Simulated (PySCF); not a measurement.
## Electronic structure of C6H14ClFSi in real space

```xyz
23

C     3.6950   -0.4355    0.5221
Si    2.2307    0.5617   -0.1441
C     0.6294   -0.3566    0.3803
Cl    0.4910   -0.1646    2.1626
C    -0.6621    0.0817   -0.3048
C    -1.0395    1.5185    0.0364
C    -1.7965   -0.9003    0.0264
C    -3.1486   -0.5362   -0.5652
F    -1.4335   -2.1426   -0.4817
H     3.6556   -0.5144    1.6051
H     4.6359    0.0377    0.2596
H     3.7080   -1.4443    0.1185
H     2.2397    0.6213   -1.6115
H     2.2195    1.9105    0.4269
H     0.7490   -1.4318    0.2285
H    -0.4766    0.0063   -1.3834
H    -0.2055    2.1782   -0.1863
H    -1.2786    1.6079    1.0933
H    -1.8954    1.8454   -0.5469
H    -1.8762   -1.0403    1.1120
H    -3.8196   -1.3858   -0.4604
H    -3.0507   -0.3020   -1.6228
H    -3.5756    0.3121   -0.0407
```

Geometry: GFN2-xTB.

These are results of PBE0/pcSseg-1, SCF density, gas phase, non-relativistic (PySCF 2.14.0), not measurements.

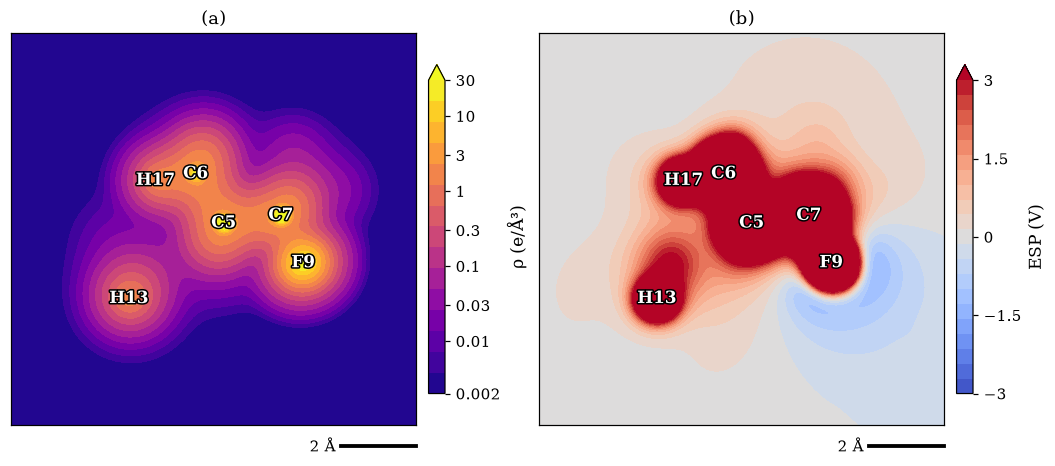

Figure 1. (a) electron density; (b) electrostatic potential on the plane of atoms C5, C7 and F9.

Question: What do the fields say about this system?

Answer: The section cuts through C, F and H sites. C–F (1.39 Å): the density is about 2 e/Å³ at the midpoint, with its minimum of 1.6 e/Å³ about 0.5 Å from C. C–C (1.52 Å): ρ is about 1.6 e/Å³ halfway. C–H (1.09 Å): ρ at the midpoint is about 2 e/Å³. In this plane, outside the dense part of the molecule, the potential is most negative (−1.2 V) near F9.

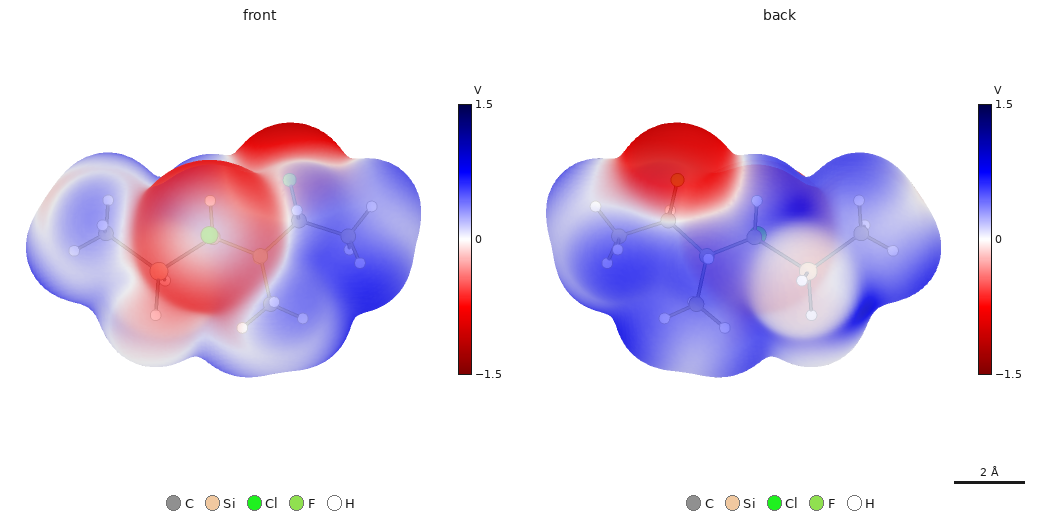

Figure 2. The molecular electrostatic potential painted on the density surface at 0.001 e/bohr³, seen from the front and from behind; the colour scale runs from red (negative) to blue (positive).

Question: Describe the electrostatic potential map.

Answer: The most negative region (about −1.0 V, or −23 kcal/mol for a unit charge) lies over F9, the most positive (about +0.8 V, or +18 kcal/mol for a unit charge) over Si2.

Cost: the PBE0/pcSseg-1 NMR shielding run behind this (23 atoms in its input) took 2 min of wall time on one thread of Arm Neoverse N1, with a peak memory of 1.1 GiB. The host was shared with other jobs, which can slow a run.
